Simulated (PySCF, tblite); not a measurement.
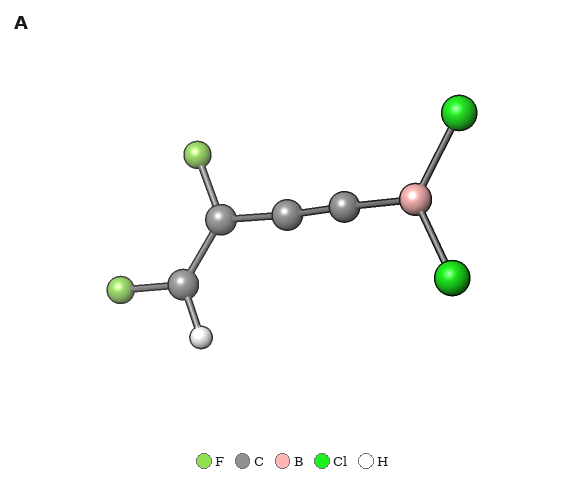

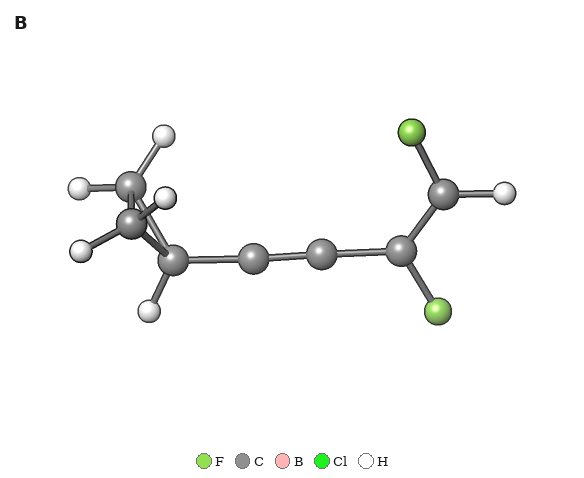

Two related species, optimised with GFN2-xTB; properties computed with PySCF 2.14.0. Both: charge 0, singlet.

> Identify both.

A is C4HBCl2F2 (F/C=C(\F)C#CB(Cl)Cl), B is C7H6F2 (F/C=C(/F)C#CC1CC1).

Compare them. With PBE0/pcSseg-1: dipole moment (D), HOMO–LUMO gap (eV), HOMO energy (Kohn–Sham orbital) (eV).

```json
{"quantity": "dipole moment (D)", "A": "1.74", "B": "1.95"}
{"quantity": "HOMO–LUMO gap (eV)", "A": "5.02", "B": "5.89"}
{"quantity": "HOMO energy (Kohn–Sham orbital) (eV)", "A": "−7.79", "B": "−6.62"}
```

Each is one conformer, and GFN2-xTB frequency runs at these geometries show minima.

The geometry is semi-empirical. Around B such bond lengths and angles can be off by a tenth of an ångström or more and by several degrees, and values that hang on the shape move with them.

Wall-clock times with 10 to 15 atoms in the input: PBE0/pcSseg-1 NMR shielding in PySCF (2 runs), 38 to 56 s each. They ran on one thread of Arm Neoverse N1. The hosts were shared with other jobs.
